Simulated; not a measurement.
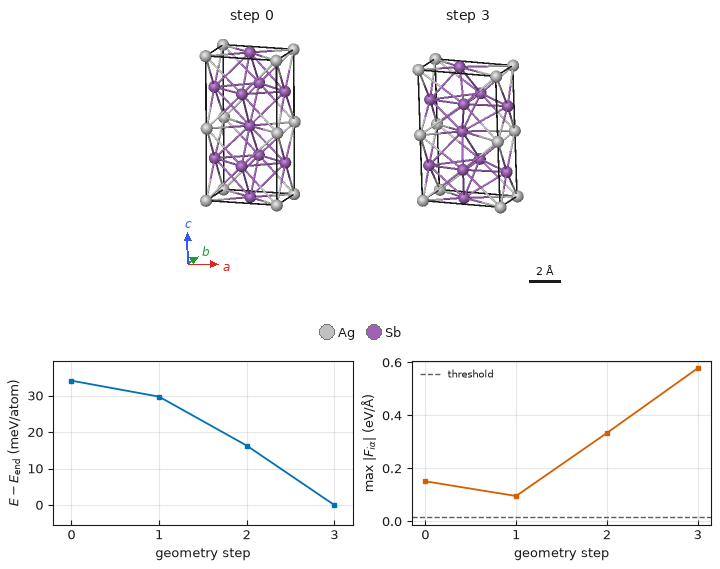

First and last geometry of a relaxation of crystalline AgSb₃ (built on the Cu3Au (L1_2)_221 type) (coarse preliminary run), with the history of the run. The picture is a ball-and-stick view of the cell of the calculation, seen slightly off an axis.

All numbers below come from an electronic-structure code, DFT PBE, scalar-relativistic, plane waves, PAW. (plane-wave cutoff 420 eV; k-point mesh 6 × 6 × 4; occupations gaussian; smearing width 0.1 eV; no spin polarisation; cell and atoms relaxed; force threshold 0.015 eV/Å; at most 120 steps)

Did the run converge, and what did it change?

Answer. The run was cut off at its time limit before the relaxation converged, so the last structure is only a point on the way. Over 3 geometry steps the energy falls by 34.1 meV per atom. Largest force component: 0.15 eV/Å at the start, 0.58 eV/Å at the end. The pressure goes from 0.44 to 0.79 GPa. A Sb atom moves most relative to the cell: 0.36 Å along [−3 −1 0]. By element the largest moves are Sb 0.36 Å, Ag 0.06 Å. The volume changes by +1.8 %, with a 4.700 → 5.186 Å (+10.3 %), b 4.581 → 4.679 Å (+2.1 %), c 9.510 → 8.611 Å (−9.4 %), α 90.8° → 92.0°, β 91.5° → 94.0°, γ 89.4° → 90.6°. Near-neighbour distances that change, for instance: Sb–Sb 3.401 → 4.015 Å, Sb–Sb 3.331 → 3.899 Å, Ag–Sb 3.304 → 3.847 Å, Sb–Sb 3.296 → 3.801 Å. The space group stays P1 (No. 1). Cost: 8.2 min on 1 thread of Intel(R) Xeon(R) Platinum 8375C CPU @ 2.90GHz (Ice Lake), on a shared host, peak memory 1 GiB.
